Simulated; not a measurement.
## Electronic structure of COTeZn in real space

```xyz
4

C     0.0000    0.0000   -1.3044
O     0.0000    0.0000   -2.4396
Te    0.0000    0.0000    3.0391
Zn    0.0000    0.0000    0.7049
```

Geometry: B3LYP-D3(BJ)/def2-SVP; core potentials replace the inner electrons of Te.

Level of theory: isolated molecule in a Gaussian basis; Kohn-Sham density functional theory, functional PBE0.

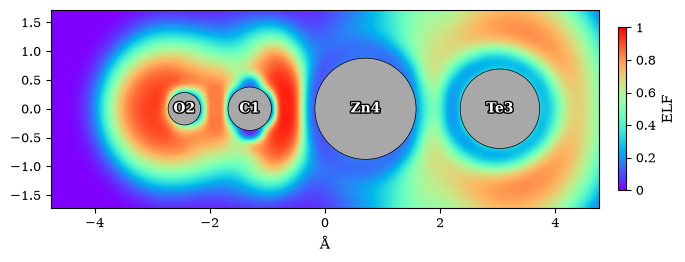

Figure 1. Electron localisation function on a plane that holds the molecular axis. Grey discs cover the atomic cores.

Question: Read the bonding off the picture.

Answer: The section cuts through C, O, Te and Zn sites. C–O (1.14 Å): the ELF peaks at about 0.85 between the atoms (a short, multiple covalent bond). C–Zn (2.01 Å): the ELF peaks at about 0.95 in the valence shell of C, 0.6 Å from its nucleus, and is about 0.25 at the midpoint. Zn–Te (2.33 Å): the ELF is about 0.50 at the midpoint and 0.20 at its lowest between the atoms. The ELF also peaks beside Te3 and O2, away from the bonds: lone-pair regions.

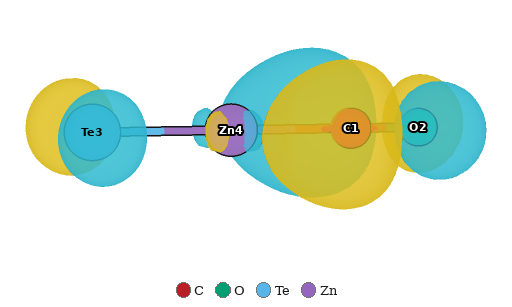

Figure 2. The LUMO at ±0.1 Å⁻³ᐟ² (yellow and cyan are the two phases), seen from one side.

Question: What is the character of this orbital?

Answer: By Hirshfeld shares it lies mainly on C1 (about 50 %), O2 (about 25 %), Zn4 (about 15 %) and Te3 (about 10 %). It is one of a degenerate set, so its orientation is arbitrary. Its energy is −3.45 eV.

The run behind this (4 atoms in its input) took 7.2 s on 2 threads of Arm Neoverse V1. Command: `dft run input.yaml --threads 2 --pin off --max-ram 4350MiB --events-out events.jsonl --progress --plain --runs-dir runs`. The host was shared, and the program was a development build.
